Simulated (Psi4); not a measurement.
AlH3: property calculation

AlH3, SMILES [AlH3], computed with B3LYP/cc-pCVDZ, RKS (Psi4 1.11).

The geometry comes from this level: PBE0-D4/def2-TZVP.

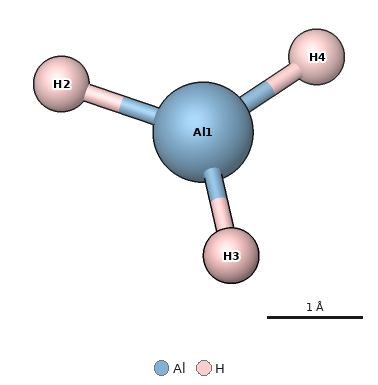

Fig. 1: The input geometry (ball-and-stick view, seen at a tilt; atoms are numbered from 1 in the order of the input). Sticks mark near contacts. Bond lengths as drawn: Al–H 1.59 Å.

Input file (input.in)
```
memory 1.6 GB

molecule geom {
  0 1
  Al     0.02588925    -0.02796795    -0.00963760
  H      1.19657458     1.26781726     2.42565245
  H     -2.53374479    -1.57225214     0.19861022
  H      1.41616076     0.21864131    -2.65298651
  units au
  symmetry c1
}

set globals {
  basis                cc-pCVDZ
  puream               true
  scf_type             pk
  dft_radial_points    99
  dft_spherical_points 590
  num_frozen_docc      5
}

result, w = energy('b3lyp', return_wfn=True)
oeprop(w, 'DIPOLE', 'QUADRUPOLE', 'MULLIKEN_CHARGES', 'LOWDIN_CHARGES', title='B3LYP')
```

Hardware: 1 thread of Intel Xeon (Sapphire Rapids), 16 GiB of memory available, shared host.

Run as:
```bash
psi4 -i input.in -o input.out -n 1
```

Output
```
Psi4 1.11 release

   => Loading Basis Set <=

    Name: CC-PCVDZ
    Role: ORBITAL
    Keyword: BASIS

         ---------------------------------------------------------
                                   SCF
                              RKS Reference
                        1 Threads,   1525 MiB Core
         ---------------------------------------------------------

  ==> Geometry <==

    Molecular point group: c1
    Full point group: C1

    Geometry (in Bohr), charge = 0, multiplicity = 1:

       Center              X                  Y                   Z               Mass
    ------------   -----------------  -----------------  -----------------  -----------------
         AL          -0.000044430940     0.000063472963    -0.000006346893    26.981538530000
         H            1.170640899060     1.295848682963     2.435283703107     1.007825032230
         H           -2.559678470940    -1.544220717037     0.208241473107     1.007825032230
         H            1.390227079060     0.246672732963    -2.643355256893     1.007825032230

  Running in c1 symmetry.

  Rotational constants: A =      4.43438  B =      4.43420  C =      2.21715 [cm^-1]
  Rotational constants: A = 132939.30178  B = 132934.09042  C =  66468.35582 [MHz]
  Nuclear repulsion =   13.592190812029287

  Charge       = 0
  Multiplicity = 1
  Electrons    = 16
  Nalpha       = 8
  Nbeta        = 8

  ==> Algorithm <==

  SCF Algorithm Type is PK.
  DIIS enabled.
  MOM disabled.
  Fractional occupation disabled.
  Guess Type is SAD.
  Energy threshold   = 1.00e-06
  Density threshold  = 1.00e-06
  Integral threshold = 1.00e-12

  ==> Primary Basis <==

  Basis Set: CC-PCVDZ
    Blend: CC-PCVDZ
    Number of shells: 20
    Number of basis functions: 42
    Number of Cartesian functions: 44
    Spherical Harmonics?: true
    Max angular momentum: 2

  ==> DFT Potential <==

   => LibXC <=

    Version 7.1.2

   => Composite Functional: B3LYP <=

    B3LYP Hyb-GGA Exchange-Correlation Functional

    Deriv               =              1
    GGA                 =           TRUE
    Meta                =          FALSE

    Exchange Hybrid     =           TRUE
    MP2 Hybrid          =          FALSE

   => Exchange Functionals <=

    0.0800   Slater exchange
    0.7200         Becke 88

   => Exact (HF) Exchange <=

    0.2000               HF

   => Correlation Functionals <=

    0.1900   Vosko, Wilk & Nusair (VWN5_RPA)
    0.8100   Lee, Yang & Parr

   => LibXC Density Thresholds  <==

    XC_HYB_GGA_XC_B3LYP:  1.00E-15

   => Molecular Quadrature <=

    Radial Scheme          =       TREUTLER
    Pruning Scheme         =           NONE
    Nuclear Scheme         =       TREUTLER

    Blocking Scheme        =         OCTREE
    BS radius alpha        =              1
    Pruning alpha          =              1
    Radial Points          =             99
    Spherical Points       =            590
    Total Points           =         224406
    Total Blocks           =           1659
    Max Points             =            256
    Max Functions          =             42
    Weights Tolerance      =       1.00E-15

  ==> Integral Setup <==

  Using in-core PK algorithm.
   Calculation information:
      Number of atoms:                   4
      Number of AO shells:              20
      Number of primitives:             68
      Number of atomic orbitals:        44
      Number of basis functions:        42

      Integral cutoff                 1.00e-12
      Number of threads:                 1

  Performing in-core PK
  Using 816312 doubles for integral storage.
  We computed 22155 shell quartets total.
  Whereas there are 22155 unique shell quartets.

  ==> DiskJK: Disk-Based J/K Matrices <==

    J tasked:                  Yes
    K tasked:                  Yes
    wK tasked:                  No
    Memory [MiB]:              898
    Schwarz Cutoff:          1E-12

  Cached 100.0% of DFT collocation blocks in 0.240 [GiB].

  Minimum eigenvalue in the overlap matrix is 3.0139779612E-02.
  Reciprocal condition number of the overlap matrix is 8.6866366278E-03.
    Using symmetric orthogonalization.

  ==> Pre-Iterations <==

  SCF Guess: Superposition of Atomic Densities via on-the-fly atomic UHF (no occupation information).

   -------------------------
    Irrep   Nso     Nmo
   -------------------------
     A         42      42
   -------------------------
    Total      42      42
   -------------------------

  ==> Iterations <==

                        Total Energy        Delta E     RMS |[F,P]|

   @RKS iter SAD:  -243.77735675760471   -2.43777e+02   0.00000e+00
   @RKS iter   1:  -244.19352389969865   -4.16167e-01   5.44229e-03 ADIIS/DIIS
   @RKS iter   2:  -244.21750688256526   -2.39830e-02   2.43888e-03 ADIIS/DIIS
   @RKS iter   3:  -244.22006721619709   -2.56033e-03   2.34720e-04 ADIIS/DIIS
   @RKS iter   4:  -244.22009789732044   -3.06811e-05   9.41226e-06 DIIS
   @RKS iter   5:  -244.22009800301046   -1.05690e-07   1.51987e-06 DIIS
   @RKS iter   6:  -244.22009800703893   -4.02846e-09   2.47920e-07 DIIS
  Energy and wave function converged.

  ==> Post-Iterations <==

   Electrons on quadrature grid:
      Ntotal   =   15.9999999985 ; deviation = -1.516e-09

    Orbital Energies [Eh]
    ---------------------

    Doubly Occupied:

       1A    -56.028800     2A     -4.132871     3A     -2.690094
       4A     -2.681774     5A     -2.681774     6A     -0.423764
       7A     -0.306573     8A     -0.306562

    Virtual:

       9A     -0.072423    10A      0.045348    11A      0.059301
      12A      0.059310    13A      0.151719    14A      0.209297
      15A      0.209299    16A      0.226244    17A      0.251456
      18A      0.251459    19A      0.387018    20A      0.390954
      21A      0.390960    22A      0.614232    23A      0.765899
      24A      0.765917    25A      1.247923    26A      1.362513
      27A      1.457542    28A      1.457565    29A      1.567011
      30A      1.567027    31A      1.713966    32A      1.894640
      33A      1.894648    34A      4.771663    35A      4.921908
      36A      4.921916    37A      8.199483    38A      8.241517
      39A      8.241517    40A      8.244800    41A      8.262025
      42A      8.262026

    Final Occupation by Irrep:
              A
    DOCC [     8 ]
    NA   [     8 ]
    NB   [     8 ]

  @RKS Final Energy:  -244.22009800703893

   => Energetics <=

    Nuclear Repulsion Energy =             13.5921908120292869
    One-Electron Energy =                -365.7456969598104024
    Two-Electron Energy =                 123.8683273222280263
    DFT Exchange-Correlation Energy =     -15.9349191814858457
    Empirical Dispersion Energy =           0.0000000000000000
    VV10 Nonlocal Energy =                  0.0000000000000000
    Total Energy =                       -244.2200980070389278

Computation Completed

Properties will be evaluated at   0.000000,   0.000000,   0.000000 [a0]

Properties computed using the SCF density matrix

 Multipole Moments:

 ------------------------------------------------------------------------------------
     Multipole            Electronic (a.u.)      Nuclear  (a.u.)        Total (a.u.)
 ------------------------------------------------------------------------------------

 L = 1.  Multiply by 2.5417464519 to convert [e a0] to [Debye]
 Dipole X            :         -0.0010348            0.0006119           -0.0004229
 Dipole Y            :          0.0014651           -0.0008742            0.0005910
 Dipole Z            :         -0.0001333            0.0000874           -0.0000459
 Magnitude           :                                                    0.0007281

 ------------------------------------------------------------------------------------

	total time  =          3 seconds =       0.05 minutes

Properties will be evaluated at   0.000000,   0.000000,   0.000000 [a0]

Properties computed using the B3LYP density matrix

 Multipole Moments:

 ------------------------------------------------------------------------------------
     Multipole            Electronic (a.u.)      Nuclear  (a.u.)        Total (a.u.)
 ------------------------------------------------------------------------------------

 L = 1.  Multiply by 2.5417464519 to convert [e a0] to [Debye]
 Dipole X            :         -0.0010348            0.0006119           -0.0004229
 Dipole Y            :          0.0014651           -0.0008742            0.0005910
 Dipole Z            :         -0.0001333            0.0000874           -0.0000459
 Magnitude           :                                                    0.0007281

 L = 2.  Multiply by 1.3450342976 to convert [e a0^2] to [Debye ang]
 Quadrupole XX       :        -22.1321436            9.8550853          -12.2770583
 Quadrupole XY       :         -7.8482991            5.8126131           -2.0356860
 Quadrupole XZ       :          1.8323787           -1.3570526            0.4753261
 Quadrupole YY       :        -14.3948225            4.1246889          -10.2701336
 Quadrupole YZ       :         -2.9463313            2.1821447           -0.7641866
 Quadrupole ZZ       :        -26.3261731           12.9612982          -13.3648749
 Traceless XX        :         -1.1810972            0.8747278           -0.3063693
 Traceless YY        :          6.5562239           -4.8556686            1.7005553
 Traceless ZZ        :         -5.3751267            3.9809407           -1.3941860

 ------------------------------------------------------------------------------------
  Mulliken Charges: (a.u.)
   Center  Symbol    Alpha    Beta     Spin     Total
       1    AL     6.31596  6.31596  0.00000  0.36808
       2     H     0.56135  0.56135  0.00000 -0.12269
       3     H     0.56135  0.56135  0.00000 -0.12269
       4     H     0.56135  0.56135  0.00000 -0.12269

   Total alpha =  8.00000, Total beta =  8.00000, Total charge = -0.00000

  Lowdin Charges: (a.u.)
   Center  Symbol    Alpha    Beta     Spin     Total
       1    AL     6.34484  6.34484  0.00000  0.31032
       2     H     0.55172  0.55172  0.00000 -0.10344
       3     H     0.55172  0.55172  0.00000 -0.10344
       4     H     0.55172  0.55172  0.00000 -0.10344

  Total alpha =  8.00000, Total beta =  8.00000, Total charge = -0.00000

    Psi4 run time: 0:00:02.71
```

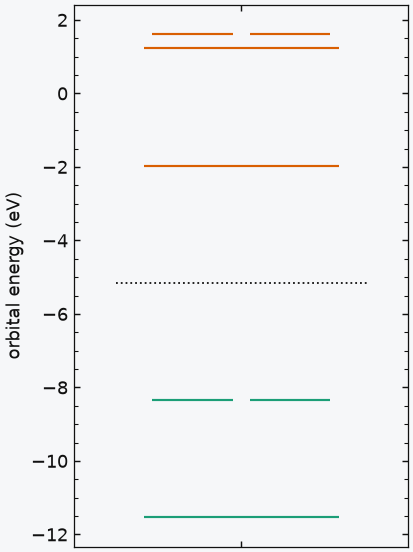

Fig. 2: Orbital energies near the frontier; the dotted line parts filled from empty levels, and levels within 0.02 eV of each other stand side by side. Highest filled −8.34 eV, lowest empty −1.97 eV, 6.37 eV apart.

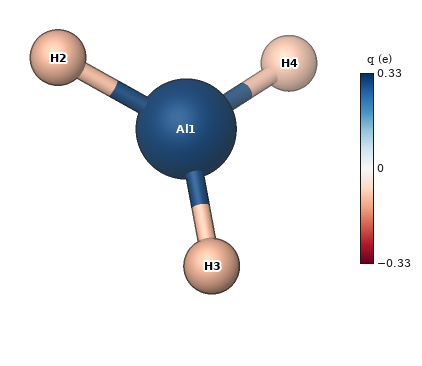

Fig. 3: Löwdin charges, as the colour of each atom (ball-and-stick view, seen at a tilt; atoms are numbered from 1 in the order of the input). By element: Al +0.31 and H −0.10 e.

Summary

```csv
quantity,value
outcome,converged
total energy,−244.220098 hartree
basis functions,42
HOMO,−8.34 eV
LUMO,−1.97 eV
dipole moment,0.00 D
wall time,3.9 s
peak memory,0.55 GiB
```
